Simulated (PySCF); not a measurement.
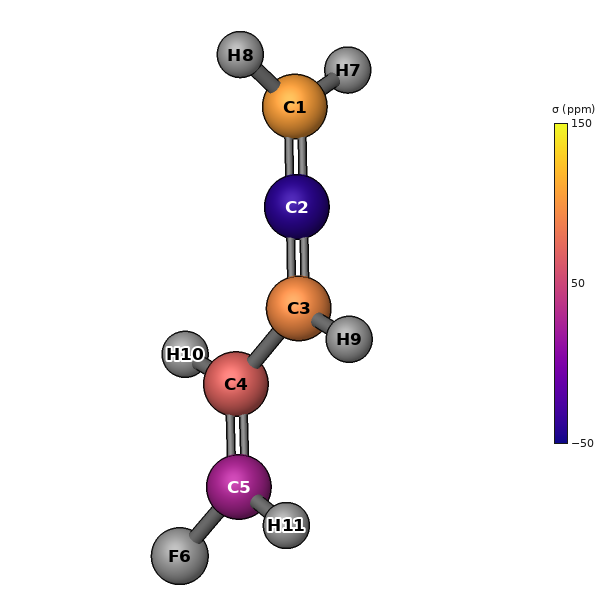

Atoms are coloured by their isotropic NMR shieldings (C only, the others grey). The geometry was computed by an optimisation with GFN2-xTB. No frequency run is at hand to confirm it as a minimum. Properties computed with GIAO PBE0/pcSseg-1 NMR shielding, non-relativistic, gas phase (PySCF 2.14.0).

> Which C atom is the most shielded (lowest chemical shift)?

C1 (106.0 ppm).

> Which C atom is the least shielded (highest chemical shift)?

C2 (−39.1 ppm).

> How wide is the range of C shifts?

145.1 ppm.

Give the isotropic NMR shieldings of the C atoms atom by atom.

```csv
atom,σ (ppm)
C1,106.0
C2,−39.1
C3,94.6
C4,70.3
C5,26.9
```

The PBE0/pcSseg-1 NMR shielding run behind this (11 atoms in its input) took 13 s on one thread of Intel Xeon Platinum 8488C, with a peak memory of 0.59 GiB. The host was shared with other jobs.
